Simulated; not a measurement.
# AuCClO: a trial structure relaxed

Aim: relax AuCClO from this start, CaGaSiH type (P3m1, No. 156), and see where it ends.

Program: an electronic-structure code. Level of theory: DFT PBEsol, scalar-relativistic, plane waves, PAW. These are calculated values, not measurements.

## (1) The system as given

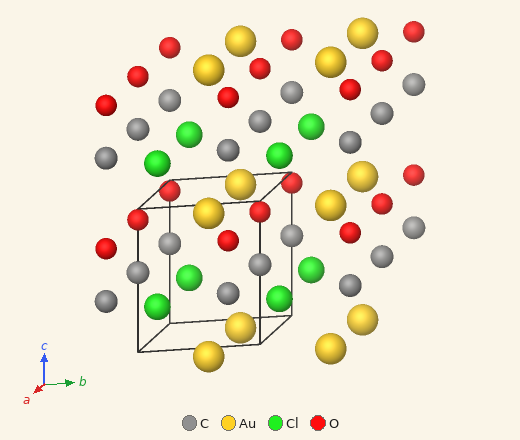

The starting structure, seen slightly off an axis (carbon grey, gold amber, chlorine green, oxygen red). 2×2×2 cells are drawn. Atoms on the faces are drawn again on the opposite ones.

As a file:

```cif
data_structure
_symmetry_space_group_name_H-M 'P3m1'
_symmetry_Int_Tables_number 156
_cell_length_a 4.6130
_cell_length_b 4.6130
_cell_length_c 5.3703
_cell_angle_alpha 90.000
_cell_angle_beta 90.000
_cell_angle_gamma 120.000
_cell_volume 98.97
loop_
_atom_site_label
_atom_site_type_symbol
_atom_site_symmetry_multiplicity
_atom_site_Wyckoff_symbol
_atom_site_fract_x
_atom_site_fract_y
_atom_site_fract_z
_atom_site_occupancy
C1 C 1 a 0.00000 0.00000 0.55680 1
Au1 Au 1 b 0.33333 0.66667 0.00000 1
Cl1 Cl 1 c 0.66667 0.33333 0.43370 1
O1 O 1 a 0.00000 0.00000 0.92500 1
```

## (2) Quick check of gap, pressure and forces

The input, input.yaml:

```yaml
crystal:
  lattice:
    - [4.6129597522, 0.0, 0.0]
    - [-2.3064798761, 3.9949403321, 0.0]
    - [0.0, 0.0, 5.3703396732]
  atoms:
    - { symbol: C, position: [0.0, 0.0, 0.5568] }
    - { symbol: Au, position: [0.3333333333, 0.6666666667, 0.0] }
    - { symbol: Cl, position: [0.6666666667, 0.3333333333, 0.4337] }
    - { symbol: O, position: [0.0, 0.0, 0.925] }
basis:
  ecutwfc: 420
kpoints:
  mp_grid: { grid: [6, 6, 4] }
hamiltonian:
  xc: pbesol
scf:
  occupations: { method: gaussian, width: 0.1 }
  lower_state_search: "off"
output:
  forces: true
  stress: true
  eigenvalues: true
```

Run with:

```sh
dft run input.yaml --threads 1 --pin off --max-ram 2560MiB --backend cpu --events-out ev --progress --plain --runs-dir out
```

Output, cut to the lines that bear on the results:

```text
Warning: RAYON_NUM_THREADS=1 ignored (pool sized by the plan → 1); use --threads N
[...]
Pseudopotentials: kind: paw
Pseudopotential: C, paw, valence charge 4, recommended cutoff 420 eV (normal), C.paw
Pseudopotential: Au, paw, valence charge 19, recommended cutoff 420 eV (normal), Au.paw
Pseudopotential: Cl, paw, valence charge 7, recommended cutoff 420 eV (normal), Cl.paw
Pseudopotential: O, paw, valence charge 6, recommended cutoff 420 eV (normal), O.paw
Functional definition: PBEsol
[...]
Crystal: 4 atoms, lattice volume = 98.967 Å³
Basis set: ecut = 420 eV, 1919 PW (Γ), exchange–correlation on 64×64×72 points (8 copies of the dense FFT grid, shifted against one another)
[...]
SCF converged after 9 iterations
Free energy (F): -14864.667109 eV
[...]
E sigma→0 (E₀):  -14864.667086 eV
Entropy (-TS):   -0.000044 eV (-0.011 meV/atom)
Fermi energy:    2.422577 eV
[...]
--- Forces (eV/Å), atoms counted from 1 ---
  atom   1  C      0.00000000    -0.00000000     4.65746393
  atom   2  Au    -0.00000000     0.00000000    -0.33162194
  atom   3  Cl     0.00000000     0.00000000     0.23601744
  atom   4  O     -0.00000000    -0.00000000    -4.56192516
[...]
--- Stress (GPa, compression-positive) ---
      -12.803504      -0.000000      -0.000000
       -0.000000     -12.803504      -0.000000
       -0.000000      -0.000000     -20.054490
  P = ⅓ Tr σ = -15.2205 GPa (-152.205 kbar)
--- Band table (eV; the first three rows and the last of 24) ---
[... band rows left out ...]
[...]
```

Wall time 5.7 s (1 thread of Arm Neoverse V1, shared host); peak memory 0.33 GiB.

The probe gives pressure -15.2 GPa, largest force 4.66 eV/Å, gap on this mesh 0.36 eV. With stress or forces this large, a rough relaxation on a coarse mesh goes ahead of the careful one.

(Continued in part 2 of 4.)
